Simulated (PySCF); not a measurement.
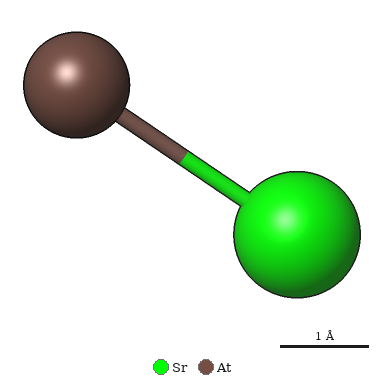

A diatomic species, drawn at its PBE0/def2-SVP (UKS) bond length. The species is neutral and a spin doublet. Singly occupied orbitals: σ↑. Program: PySCF 2.14.0; Sr def2-SVP with ECP28, At def2-SVP with ECP60; scalar-relativistic core potentials.

Give the equilibrium distance, the harmonic wavenumber and the dissociation energy to ground-configuration atoms with CCSD(T)/def2-SVP (UHF); HF/def2-SVP (UHF); LDA/def2-SVP (UKS); MP2/def2-SVP (UHF); PBE/def2-SVP (UKS); PBE0/def2-SVP (UKS); PBEsol/def2-SVP (UKS); TPSS/def2-SVP (UKS).

The species is SrAt.

| level | r_e (Å) | ω_e (cm⁻¹) | D_e (eV) |
| --- | --- | --- | --- |
| CCSD(T)/def2-SVP (UHF) | 3.131 | 149 | 2.56 |
| HF/def2-SVP (UHF) | 3.174 | 143 | 2.53 |
| LDA/def2-SVP (UKS) | 3.032 | 157 | 3.29 |
| MP2/def2-SVP (UHF) | 3.128 | 149 | 2.74 |
| PBE/def2-SVP (UKS) | 3.086 | 148 | 2.95 |
| PBE0/def2-SVP (UKS) | 3.084 | 150 | 2.96 |
| PBEsol/def2-SVP (UKS) | 3.057 | 152 | 3.14 |
| TPSS/def2-SVP (UKS) | 3.097 | 147 | 3.04 |
